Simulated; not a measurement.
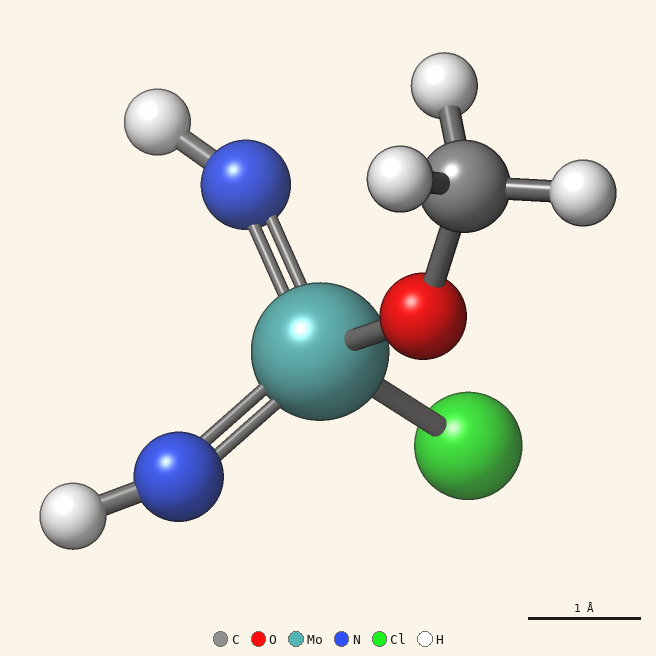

The structure as it stands in the input.

Input file:

```yaml
crystal:
  periodic: [false, false, false]
  atoms:
    - {symbol: C, position_ang: [-0.318152, -1.403203, 1.408997]}
    - {symbol: O, position_ang: [0.342347, -0.218452, 1.046738]}
    - {symbol: Mo, position_ang: [0.160806, 0.977257, -0.365808]}
    - {symbol: N, position_ang: [1.699926, 1.201143, -1.098588]}
    - {symbol: N, position_ang: [-0.937982, 0.302785, -1.509088]}
    - {symbol: Cl, position_ang: [-0.643173, 3.016741, 0.282276]}
    - {symbol: H, position_ang: [0.360499, -2.252418, 1.285643]}
    - {symbol: H, position_ang: [-1.214083, -1.565676, 0.802336]}
    - {symbol: H, position_ang: [-0.607618, -1.335332, 2.461247]}
    - {symbol: H, position_ang: [2.381939, 1.218982, -1.843491]}
    - {symbol: H, position_ang: [-1.159109, 0.001271, -2.449564]}
basis:
  gaussian: {orbitals: def2-SVP}
hamiltonian: {xc: {name: PBE}}
md: {timestep: 1 fs, n_steps: 20, ensemble: nve, temperature: 500, initial_velocities: maxwell_boltzmann, seed: 754}
```

Command:

```sh
dft run in.yaml --threads 4 --pin off --events-out ev --progress --plain --max-ram 11315MiB
```

Output (its end):

```
mean field -20507.24350070 eV, -753.6272983418 hartree, gradient 2.7e-5 eV, S^2 0.000000; 1 other end points of the search recorded, 0 dependent functions left out
the calculation of the forces begins
reference -20507.24357094 eV, -753.6273009230 hartree; 32, 32 occupied and 98, 98 virtual orbitals, 1433 factors
md step    20: t =    20.00 fs  T =   246.1 K  F+E_penalty+E_count = -20507.24350070 eV  E_kin = 0.286316 eV  conserved = -20506.95718514 eV  (37 SCF iters)
Total energy: -20507.24357094 eV, -753.6273009230 hartree
Atom 0 at    -0.277461    -1.567536     1.443351 Å, force     1.117146     0.816232     0.574375 eV/Å
Atom 1 at     0.290603    -0.311980     1.117281 Å, force     0.114684     1.485041    -1.358952 eV/Å
Atom 2 at     0.160518     0.995110    -0.367780 Å, force     0.680553    -1.922014     0.665466 eV/Å
Atom 3 at     1.734947     1.301186    -1.107537 Å, force     0.497237    -0.818696     0.220287 eV/Å
Atom 4 at    -1.034933     0.316515    -1.471276 Å, force     0.585655     0.400023     0.681691 eV/Å
Atom 5 at    -0.619290     3.036611     0.217469 Å, force    -0.254326     0.538079     0.261900 eV/Å
Atom 6 at     0.435482    -2.377175     1.173499 Å, force    -0.043812    -0.083991     0.229042 eV/Å
Atom 7 at    -1.189546    -1.698966     0.905129 Å, force    -1.389556    -0.401062    -0.783361 eV/Å
Atom 8 at    -0.513180    -1.566136     2.538465 Å, force     0.211754    -0.197980    -0.237075 eV/Å
Atom 9 at     2.743467     1.161254    -1.426674 Å, force    -1.541416     0.311306     0.206174 eV/Å
Atom 10 at    -1.330099     0.011313    -2.397462 Å, force     0.022081    -0.126938    -0.459547 eV/Å
Dipole moment:     0.132303    -0.595824    -0.205217 e Å
```

Self-consistency was reached.

The run behind this (11 atoms in its input) took 37 s (wall time) on 4 threads of Arm Neoverse V2. The host was shared, and the program was a development build.
